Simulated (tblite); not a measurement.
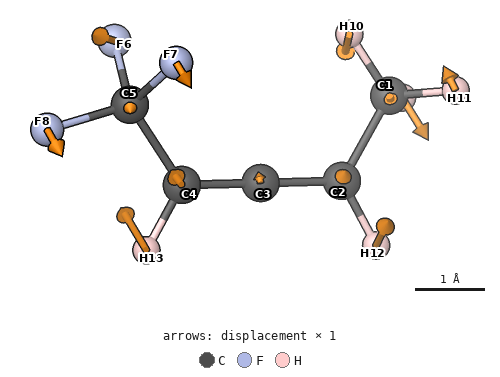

A relaxation of C$_{5}$H$_{5}$F$_{3}$. The starting structure is drawn; orange arrows show the displacements, at their true length. The two geometries are superimposed by the best rigid fit.

The picture is a ball-and-stick view, seen at a tilt.

Method: tblite 0.8.0, GFN2-xTB geometry optimisation, gas phase. 

Which element moves most?

Hydrogen: up to 1.30 Å, against 0.76 Å for fluorine.

What did the optimiser do to the structure, and how much energy did it gain?

After 82 geometry steps the energy has fallen by 2.105 eV. The largest move after the best rigid fit is that of an H atom, 1.30 Å. Largest moves by element: H 1.30 Å, F 0.76 Å, C 0.48 Å. Near-neighbour distances that change, for instance: C–C 1.322 → 1.293 Å, C–F 1.366 → 1.340 Å, C–C 1.283 → 1.300 Å, C–C 1.483 → 1.496 Å. Among the angles between lasting bonds that change: C–C–C 126.6° → 122.0°, C–C–H 119.1° → 123.6°, C–C–F 111.3° → 113.4°. Among other motions, groups turn about C–C by about 45°.
